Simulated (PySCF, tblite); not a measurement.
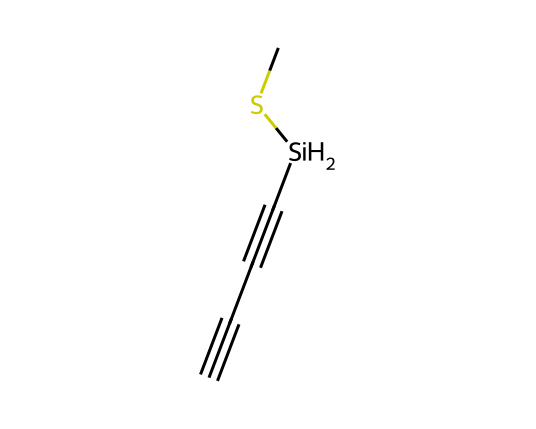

2D structure.

Give its SMILES.

Answer. C#CC#C[SiH2]SC

What is the molecular formula?

Answer. C5H6SSi.

An optimisation with GFN2-xTB gave a structure of which point group?

Answer. C1. Other conformers may differ.

More results for the same structure follow; atom numbers are the same in all pictures, views and colours differ. The geometry was computed by an optimisation with GFN2-xTB. A GFN2-xTB frequency run at this geometry shows a minimum.

### NMR shielding

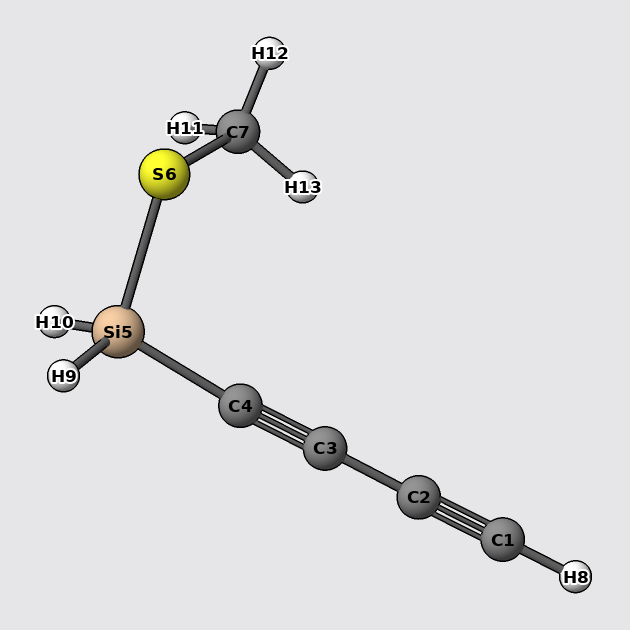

The questions are on isotropic NMR shieldings of the C atoms. A GFN2-xTB frequency run at this geometry shows a minimum. Properties computed with GIAO PBE0/pcSseg-1 NMR shielding, non-relativistic, gas phase (PySCF 2.14.0).

Which C atom is the most shielded (lowest chemical shift)?

Answer. C7 (172.5 ppm).

Which C atom is the least shielded (highest chemical shift)?

Answer. C3 (85.6 ppm).

How wide is the range of C shifts?

Answer. 86.9 ppm.

List the isotropic NMR shieldings of the C atoms.

```json
{"atom": "C1", "σ (ppm)": "110.9"}
{"atom": "C2", "σ (ppm)": "113.1"}
{"atom": "C3", "σ (ppm)": "85.6"}
{"atom": "C4", "σ (ppm)": "107.2"}
{"atom": "C7", "σ (ppm)": "172.5"}
```

### Dipole moment

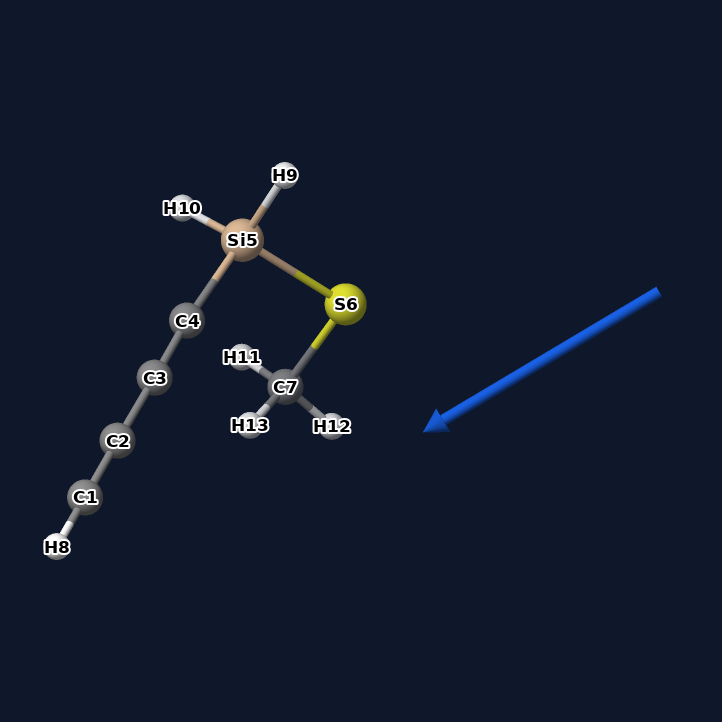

The arrow beside the molecule shows the direction of the dipole moment, from the negative to the positive end (its length means nothing). A GFN2-xTB frequency run at this geometry shows a minimum. Properties computed with PBE0/pcSseg-1, gas phase (PySCF 2.14.0).

How large is the dipole moment?

Answer. 1.88 D; it points from the side of H9 to the side of H8 (the outermost atoms at the two ends).

### Charges

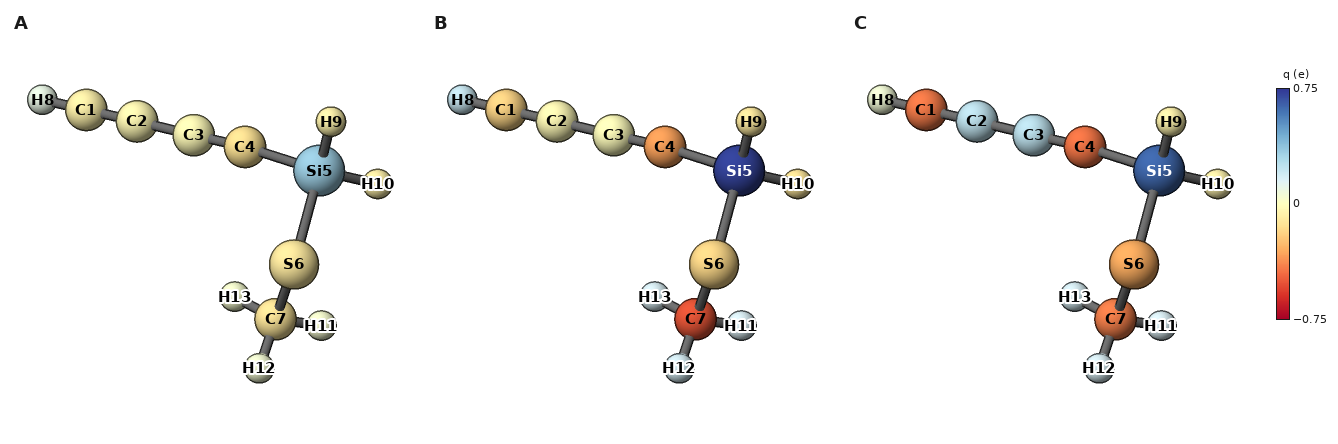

Atomic charges of one calculation by 3 schemes, on one colour scale. A GFN2-xTB frequency run at this geometry shows a minimum. Computed with PBE0/pcSseg-1 (PySCF 2.14.0).

The schemes are Hirshfeld, IAO, Mulliken. Which panel shows which?

Answer. A Hirshfeld, B IAO, C Mulliken.

List the charges (e), one line for each set of equivalent atoms.

```tsv
atom	Hirshfeld	IAO	Mulliken
C1	−0.06	−0.18	−0.41
C2	−0.03	−0.03	0.24
C3	−0.02	−0.01	0.24
C4	−0.13	−0.32	−0.43
Si5	0.34	0.71	0.62
S6	−0.10	−0.17	−0.30
C7	−0.12	−0.50	−0.40
H8	0.10	0.21	0.06
H9	−0.06	−0.09	−0.05
H10	−0.07	−0.12	−0.05
H11	0.05	0.16	0.15
H12	0.05	0.17	0.16
H13	0.04	0.16	0.17
```

Mulliken values depend strongly on the basis set and can even reverse the polarity of a bond. The geometry is semi-empirical. Around Si such bond lengths and angles can be off by a tenth of an ångström or more and by several degrees, and values that hang on the shape move with them.

Wall time with 13 atoms in the input: PBE0/pcSseg-1 NMR shielding in PySCF, 25 s, on one thread of Arm Neoverse V2. The hosts were shared, so the times are rough.
